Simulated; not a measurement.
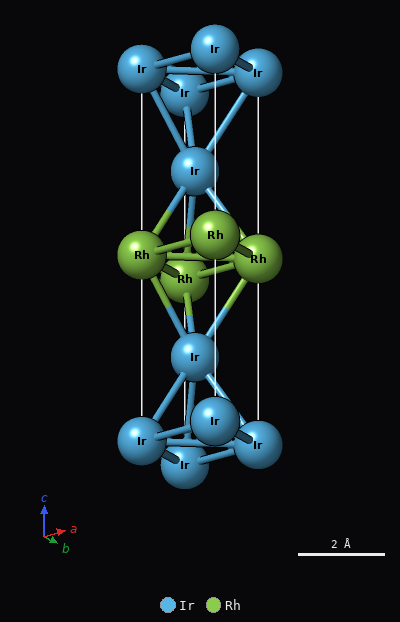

*The structure (ball-and-stick view of the cell of the calculation, seen at an oblique angle).*

Near neighbours in the crystal (not all of them lie inside the picture): Ir has 12 Ir at 2.73 to 2.75 Å; Ir has 9 Ir at 2.73 to 2.75 Å and 3 Rh at 2.72 Å; Rh has 6 Ir at 2.72 Å and 6 Rh at 2.75 Å.

## Run report: Ir₃Rh, single-point calculation

System: Ir₃Rh (P-6m2, 4 atoms in the cell).
Method: DFT, PBE, plane waves, PAW, no spin polarisation.

The structure was made by a generator, so it may or may not be a known phase.

Input:
```yaml
crystal:
  lattice:
    - [2.7453294616, 2.89e-08, 0.0]
    - [-1.3726647559, 2.3775250411, 0.0]
    - [0.0, 0.0, 8.8742499753]
  atoms:
    - { symbol: Ir, position: [0.0, 0.0, 0.0] }
    - { symbol: Ir, position: [0.3333333333, 0.6666666667, 0.2502436072] }
    - { symbol: Ir, position: [0.3333333333, 0.6666666667, 0.7497563928] }
    - { symbol: Rh, position: [0.0, 0.0, 0.5] }
basis:
  ecutwfc: 420
kpoints:
  mp_grid: { grid: [18, 18, 6] }
hamiltonian:
  xc: pbe
scf:
  occupations: { method: fermi_dirac, width: 0.15 }
  initial_density: { chi_scale: 0.3 }
output:
  forces: true
  eigenvalues: true
  stress: true
```

Hardware: 1 thread of Arm Neoverse V1, 24 GiB of memory available, shared host.

Launch command:
```bash
dft run input.yaml --threads 1 --pin off --max-ram 3072MiB --backend cpu --events-out ev --progress --plain --runs-dir out
```

Output:
```
band count auto-derived: 42 (N_el = 68.0; filled up to band 34; 41 by the electrons, moments and atoms)
Engine: dft, aarch64-unknown-linux-gnu
Pseudopotentials: kind: paw
Pseudopotential: Ir, paw, valence charge 17, recommended cutoff 420 eV (normal), Ir.paw
Pseudopotential: Rh, paw, valence charge 17, recommended cutoff 420 eV (normal), Rh.paw
Functional definition: PBE
  parameter kappa = 0.804
  parameter beta = 0.06672455060314922
  exchange = pbe_x(kappa = kappa, mu = beta*pi^2/3)
  correlation = pbe_c(beta = beta)
Crystal: 4 atoms, lattice volume = 57.923 Å³
Basis set: ecut = 420 eV, 1151 PW (Γ), exchange–correlation on 40×40×120 points (8 copies of the dense FFT grid, shifted against one another)
Bands: 42, of which v1, the nominal top of the filled ones, is band 34 counted from 1 (33 counted from 0)
Symmetry: 12 space group operations
Space group: P-6m2 (ITA 187), of the structure as read, at distance tolerance 3.9e-5 Å
k-points: 148 of 1944 (time reversal used)
Non-local potential: Ir, projectors of the file, l = 0: 3, l = 1: 2, l = 2: 2, l = 3: 1
Non-local potential: Rh, projectors of the file, l = 0: 3, l = 1: 2, l = 2: 2, l = 3: 1
PAW form: soft (Blöchl's): semilocal exchange-correlation on the pseudo side does not see the compensation charge
PAW one-centre angular grid: Ir, 590 points (default); XC on 64 Gauss nodes
PAW one-centre angular grid: Rh, 590 points (default); XC on 64 Gauss nodes
Initial density: superposition of atomic densities (chi_scale 0.3, normalization cell, long waves kept (reshape's long-wave potential 0.60 eV rms))
Initial wavefunctions: pseudopotential atomic-orbital guess
Functional: x = pbe(κ = 0.804, μ = 0.2195149727645171), c = pbe(β = 0.06672455060314922)
SCF iter   1: F=—  HF=-42221.141950 eV  |F-HF|=—  |Δ(HF+E_count)|=         —  Δρ=3.28e-1  dr2=3.20e2  ethr=3.10e-3  ⟨swp⟩=6.1  Hψ=20807  notcnv=0
preconditioner: auto → Kerker (q_TF=auto, 2.802 Å⁻¹)  [metal: Δε(μ)=0.008 eV  Ē_g=8.417 eV  σ=0.150 eV  W_gap=0.01  n_scr=24 (ndim 8)  ℏωp=29.3 eV  f_vac=0.000  D(μ)=2.76/eV (n_scr^D=26)]
SCF iter   2: F=—  HF=-42211.060634 eV  |F-HF|=—  |Δ(HF+E_count)|=    1.01e1  Δρ=1.42e-1  dr2=7.10e1  ethr=3.10e-3  ⟨swp⟩=2.9  Hψ=11996  notcnv=0  defer=1
SCF iter   3: F=—  HF=-42209.290175 eV  |F-HF|=—  |Δ(HF+E_count)|=    1.77e0  Δρ=7.71e-2  dr2=6.74e0  ethr=3.10e-3  ⟨swp⟩=3.1  Hψ=13307  notcnv=0  defer=12
SCF iter   4: F=—  HF=-42209.362430 eV  |F-HF|=—  |Δ(HF+E_count)|=   7.23e-2  Δρ=8.45e-2  dr2=1.68e1  ethr=3.10e-3  ⟨swp⟩=2.0  Hψ=11631  notcnv=0  defer=23  recentre
SCF iter   5: F=—  HF=-42208.851941 eV  |F-HF|=—  |Δ(HF+E_count)|=   5.10e-1  Δρ=2.02e-2  dr2=3.30e-1  ethr=3.10e-3  ⟨swp⟩=2.2  Hψ=10078  notcnv=0  defer=22
SCF iter   6: F=—  HF=-42208.812456 eV  |F-HF|=—  |Δ(HF+E_count)|=   3.95e-2  Δρ=3.32e-3  dr2=9.23e-3  ethr=4.85e-4  ⟨swp⟩=1.1  Hψ=7342  notcnv=0  defer=21
SCF iter   7: F=—  HF=-42208.810394 eV  |F-HF|=—  |Δ(HF+E_count)|=   2.06e-3  Δρ=6.19e-4  dr2=1.76e-3  ethr=1.36e-5  ⟨swp⟩=2.0  Hψ=8878  notcnv=0  defer=21
SCF iter   8: F=—  HF=-42208.810232 eV  |F-HF|=—  |Δ(HF+E_count)|=   1.63e-4  Δρ=2.98e-4  dr2=6.67e-5  ethr=2.59e-6  ⟨swp⟩=1.0  Hψ=6196  notcnv=0  defer=21
SCF iter   9: F=—  HF=-42208.810178 eV  |F-HF|=—  |Δ(HF+E_count)|=   5.36e-5  Δρ=7.10e-5  dr2=1.24e-5  ethr=9.80e-8  ⟨swp⟩=2.1  Hψ=8674  notcnv=0  defer=21
SCF iter  10: F=—  HF=-42208.810178 eV  |F-HF|=—  |Δ(HF+E_count)|=   4.04e-7  Δρ=1.41e-5  dr2=2.44e-7  ethr=1.82e-8  ⟨swp⟩=1.0  Hψ=6195  notcnv=0  defer=21
SCF iter  11: F=-42208.810178 eV  HF=-42208.810178 eV  |F-HF|=1.24e-8  |Δ(HF+E_count)|=   2.04e-8  Δρ=3.34e-6  dr2=1.58e-8  ethr=1.47e-10  ⟨swp⟩=6.3  Hψ=22172  notcnv=0
SCF 1 converged in 11 iterations: F = -42208.810178 eV  dr2 = 1.58e-8
  greatest PAW one-centre occupation: 1.000 electrons in one spin orbital (limit 2), on the Ir atom at site 2 (counted from 0), in its partial waves of l = 0
```

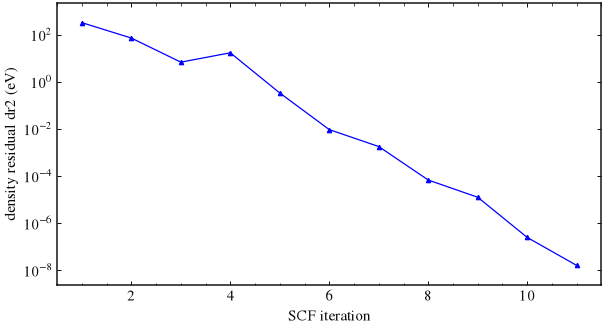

*Convergence of the self-consistent field: density residual dr2 against the SCF iteration.*

The residual comes down, with one marked jump up, by a factor of about 2.5, at step 4.

```
SCF converged after 11 iterations
Free energy (F): -42208.810178 eV
Harris-Foulkes:  -42208.810178 eV  (|F-HF|=1.24e-8)
Internal energy: -42208.414973 eV  (E = F + TS)
E sigma→0 (E₀):  -42208.612575 eV
Entropy (-TS):   -0.395204 eV (-98.801 meV/atom)
Fermi energy:    24.127889 eV
--- Per-component energies (eV) ---
  E_band       = -385.175097
  E_kinetic    = 2439.660731
  E_local      = -4900.379994  (includes V_loc(G=0)·N_el)
  E_nonlocal   = 572.501949
  E_hartree    = 1823.510635
  E_xc         = -1024.822485
  E_vxc        = -1177.543883  (∫ρ·V_xc dr)
  E_paw        = -31256.943890  (= ΣΔE_a)
  E_vpaw       = -966.438771  (= ΣTr[D̂ρ^β])
  E_aug_tail   = 0.001036  (compensation charges beyond the density's cutoff)
  E_ewald      = -9861.942955
  E_smearing   = -0.395204  (= −TS)
  E_closure    = 0.000000  (closes the sum)
  Σ components = -42208.810178   (vs F -42208.810178, Δ=0.00e0)
--- Forces (eV/Å), atoms counted from 1 ---
  atom   1  Ir    -0.00000000    -0.00000000     0.00000000
  atom   2  Ir     0.00000000     0.00000000     0.00004960
  atom   3  Ir     0.00000000     0.00000000    -0.00004960
  atom   4  Rh    -0.00000000     0.00000000     0.00000000
  max |Σ_I F_I| component: 3.08e-33 eV/Å
--- Stress (GPa, compression-positive) ---
       -0.003029      -0.000000      -0.000000
       -0.000000      -0.003029       0.000000
       -0.000000       0.000000      -0.000489
  P = ⅓ Tr σ = -0.0022 GPa (-0.022 kbar)
--- Band table (eV; the first three rows and the last of 148) ---
  k-point 0: bands = ["-68.7463", "-68.6293", "-68.6253", "-54.7531", "-25.8692", "-25.5253", "-25.3441", "-25.3441", "-25.3326", "-25.2227", "-25.2227", "-25.2109", "-25.2109", "-22.6861", "-22.3636", "-22.3636", "13.6586", "15.5734", "16.0480", "17.5895", "20.1088", "20.1520", "20.3920", "20.3920", "20.4462", "20.4462", "20.7421", "20.7916", "20.7916", "21.3793", "21.3793", "21.9703", "21.9703", "23.6015", "23.6015", "23.8023", "23.8041", "23.8041", "24.4022", "24.4022", "31.4303", "37.4069"]
  k-point 1: bands = ["-68.7463", "-68.6293", "-68.6252", "-54.7531", "-25.8678", "-25.5300", "-25.3440", "-25.3440", "-25.3292", "-25.2228", "-25.2228", "-25.2108", "-25.2108", "-22.6862", "-22.3636", "-22.3636", "13.7093", "15.3801", "16.1400", "17.6000", "20.0612", "20.3554", "20.3554", "20.3975", "20.4859", "20.4859", "20.7572", "20.7870", "20.7870", "21.3483", "21.3483", "22.0643", "22.0643", "23.3543", "23.3543", "23.5082", "23.9898", "23.9898", "24.4041", "24.4041", "31.8301", "37.1124"]
  k-point 2: bands = ["-68.7463", "-68.6293", "-68.6252", "-54.7531", "-25.8649", "-25.5391", "-25.3440", "-25.3440", "-25.3229", "-25.2230", "-25.2230", "-25.2106", "-25.2106", "-22.6863", "-22.3636", "-22.3636", "13.8335", "15.0642", "16.2378", "17.6137", "20.1079", "20.3254", "20.3254", "20.5037", "20.5037", "20.5556", "20.8109", "20.8109", "21.1327", "21.2785", "21.2785", "22.3067", "22.3067", "22.7885", "22.9974", "22.9974", "24.1679", "24.1679", "24.4026", "24.4026", "32.8703", "35.8264"]
  k-point 147: bands = ["-68.7002", "-68.5872", "-68.5872", "-54.6885", "-25.7767", "-25.7463", "-25.7408", "-25.6048", "-25.5974", "-25.5549", "-25.4495", "-25.4382", "-25.3738", "-22.6788", "-22.6761", "-22.6301", "18.0337", "18.2777", "18.5001", "18.5235", "18.6388", "18.9148", "19.3183", "19.7244", "20.1642", "20.3169", "20.4388", "20.6663", "21.7483", "22.0326", "23.2495", "23.3103", "24.1157", "24.3381", "24.3522", "24.3617", "29.2379", "29.2550", "29.3312", "30.6621", "31.4520", "31.4842"]
```

Summary:

| quantity | value |
| --- | --- |
| outcome | converged |
| space group (tolerance 0.01 Å) | P-6m2 (187) |
| electrons treated | 68 |
| free energy | −42208.8102 eV |
| Fermi energy | 24.128 eV |
| gap on the k-point mesh | none (metallic) |
| pressure | 0.00 GPa |
| largest force (length of the vector) | under 0.001 eV/Å |
| wall time | 39 s |
| peak memory | 0.48 GiB |

Settings chosen away from the usual ones: scf.initial_density.chi_scale set to 0.3. Spin–orbit coupling is left out, which matters for Ir.
